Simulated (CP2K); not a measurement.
# LiCl (SMILES [Li][Cl]): GFN2-xTB

What is the energy change on altering one bond length of LiCl at GFN2-xTB? 

The results are computed with CP2K 2026.2.

9 further runs of the same task are left out: 6 that didn't finish, 3 set aside as unsound or not needed.

**1. The molecule**

LiCl: 2 atoms, total charge 0, spin state singlet. SMILES: `[Li][Cl]`. The coordinates come from a PBE0-D4/def2-TZVP relaxation.

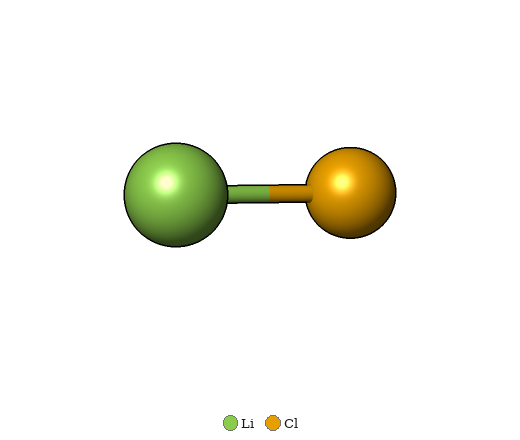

The structure, seen from a chosen angle (lithium green, chlorine amber).

**2. The energy at GFN2-xTB**

Input file molecule.xyz:

```xyz
2

Li     0.857060    -0.306110     0.430800
Cl    -0.857060     0.306110    -0.430800
```

Input file job.inp:

```
&GLOBAL
  PROJECT job
  RUN_TYPE ENERGY
  PRINT_LEVEL MEDIUM
&END GLOBAL
&FORCE_EVAL
  METHOD QS
  &DFT
    &QS
      METHOD XTB
      EPS_DEFAULT 1.0E-10
      &XTB
        GFN_TYPE TBLITE
        &TBLITE
          METHOD GFN2
        &END TBLITE
        CHECK_ATOMIC_CHARGES F
      &END XTB
    &END QS
    ! no periodic images
    &POISSON
      PERIODIC NONE
      POISSON_SOLVER ANALYTIC
    &END POISSON
    &SCF
      SCF_GUESS ATOMIC
      EPS_SCF 1.0E-07
      MAX_SCF 150
      ADDED_MOS 8
      &DIAGONALIZATION
        ALGORITHM STANDARD
      &END DIAGONALIZATION
      &MIXING
        METHOD DIRECT_P_MIXING
        ALPHA 0.4
      &END MIXING
    &END SCF
    &PRINT
      &MOMENTS
        PERIODIC F
        REFERENCE COM
        MAX_MOMENT 1
      &END MOMENTS
      &MO ON
        ENERGIES T
        OCCUPATION_NUMBERS T
        NDIGITS 6
        &EACH
          QS_SCF 0
        &END EACH
        ADD_LAST NUMERIC
      &END MO
      &HIRSHFELD OFF
      &END HIRSHFELD
    &END PRINT
  &END DFT
  ! structure
  &SUBSYS
    &CELL
      ABC 17.7 16.6 16.9
      PERIODIC NONE
    &END CELL
    &TOPOLOGY
      COORD_FILE_NAME molecule.xyz
      COORD_FILE_FORMAT XYZ
      &CENTER_COORDINATES
      &END CENTER_COORDINATES
    &END TOPOLOGY
  &END SUBSYS
&END FORCE_EVAL
```

Command:

```
$ OMP_NUM_THREADS=1 cp2k.psmp -i job.inp -o job.out
```

The program printed:

```text
CP2K| version string:                                       CP2K version 2026.2
[...]
 GLOBAL| Method name                                                        CP2K
[...]
 GLOBAL| Run type                                                         ENERGY
[...]
                             - Atoms:                                          2
[...]
                             - Spherical basis functions:                     13
[...]
 Number of electrons:                                                          8
[...]
  *** SCF run converged in    13 steps ***
[...]
  Fermi energy:                                                -0.28396647513112
[...]
 TB_DIPOLE| Moment [Debye]          4.78128060      -1.70769585       2.40330395
 TB_DIPOLE| Derivative [a.u.]       0.00000000       0.00000000       0.00000000
[...]
 ENERGY| Total FORCE_EVAL ( QS ) energy [hartree]             -4.876697163390493
[...]
```

It took 0.2 s on 1 thread of Arm Neoverse V2, shared host.

**3. The distorted shape**

Input file molecule.xyz:

```xyz
2

Li     2.228328    -0.795876     1.120066
Cl    -0.857060     0.306110    -0.430800
```

Input file mol.inp:

```
&GLOBAL
 PROJECT mol
 RUN_TYPE ENERGY
 PRINT_LEVEL MEDIUM
&END GLOBAL
&FORCE_EVAL
 METHOD QUICKSTEP
 &DFT
  &QS
   METHOD XTB
   EPS_DEFAULT 1.0E-10
   &XTB
    GFN_TYPE TBLITE
    &TBLITE
     METHOD GFN2
    &END TBLITE
    CHECK_ATOMIC_CHARGES F
   &END XTB
  &END QS
  ! no periodic images
  &POISSON
   PERIODIC NONE
   POISSON_SOLVER ANALYTIC
  &END POISSON
  &SCF
   SCF_GUESS ATOMIC
   EPS_SCF 1.0E-07
   MAX_SCF 150
   ADDED_MOS 8
   &DIAGONALIZATION
    ALGORITHM STANDARD
   &END DIAGONALIZATION
   &MIXING
    METHOD DIRECT_P_MIXING
    ALPHA 0.4
   &END MIXING
  &END SCF
  ! extra output
  &PRINT
   &MOMENTS
    PERIODIC F
    REFERENCE COM
    MAX_MOMENT 1
   &END MOMENTS
   &MO ON
    ENERGIES T
    OCCUPATION_NUMBERS T
    NDIGITS 6
    &EACH
     QS_SCF 0
    &END EACH
    ADD_LAST NUMERIC
   &END MO
   &HIRSHFELD OFF
   &END HIRSHFELD
  &END PRINT
 &END DFT
 ! structure
 &SUBSYS
  &CELL
   ABC 19.1 17.1 17.6
   PERIODIC NONE
  &END CELL
  &TOPOLOGY
   COORD_FILE_NAME molecule.xyz
   COORD_FILE_FORMAT XYZ
   &CENTER_COORDINATES
   &END CENTER_COORDINATES
  &END TOPOLOGY
 &END SUBSYS
&END FORCE_EVAL
```

Command:

```
$ OMP_NUM_THREADS=1 cp2k.psmp -i mol.inp -o mol.out
```

The program printed:

```text
CP2K| version string:                                       CP2K version 2026.2
[...]
 GLOBAL| Method name                                                        CP2K
[...]
 GLOBAL| Run type                                                         ENERGY
[...]
                             - Atoms:                                          2
[...]
                             - Spherical basis functions:                     13
[...]
 Number of electrons:                                                          8
[...]
  *** SCF run converged in    58 steps ***
[...]
  Fermi energy:                                                -0.32134430499831
[...]
 TB_DIPOLE| Moment [Debye]          9.41854236      -3.36395352       4.73421726
 TB_DIPOLE| Derivative [a.u.]       0.00000000       0.00000000       0.00000000
[...]
 ENERGY| Total FORCE_EVAL ( QS ) energy [hartree]             -4.795921343725295
[...]
```

It took 0.24 s on 1 thread of Arm Neoverse V2, shared host.

**4. Outcome**

At GFN2-xTB:

| quantity | value |
| --- | --- |
| first shape: total energy | -4.87670 Eh |
| first shape: dipole moment (from atomic charges alone) | 5.62 D |
| first shape: HOMO energy | -10.60 eV |
| first shape: LUMO energy | -6.81 eV |
| first shape: HOMO–LUMO gap | 3.78 eV |
| first shape: dispersion energy | -0.83 kJ/mol |
| distorted shape: total energy | -4.79592 Eh |
| distorted shape: dipole moment (from atomic charges alone) | 11.07 D |
| distorted shape: HOMO energy | -9.08 eV |
| distorted shape: LUMO energy | -8.43 eV |
| distorted shape: HOMO–LUMO gap | 0.65 eV |
| distorted shape: dispersion energy | -2.68 kJ/mol |
| energy change with the Li1–Cl2 bond stretched from 2.014 to 3.625 Å | 2.198 eV |

**Reading.** With the Li1–Cl2 bond stretched from 2.014 to 3.625 Å the energy rises by 2.20 eV (51 kcal/mol). The first shape isn't relaxed at this level, so the change isn't measured from a minimum. The dipole (first shape) comes from point charges on the atoms alone, without atomic dipoles, so it is partial. The dipole (distorted shape) comes from point charges on the atoms alone, without atomic dipoles, so it is partial.
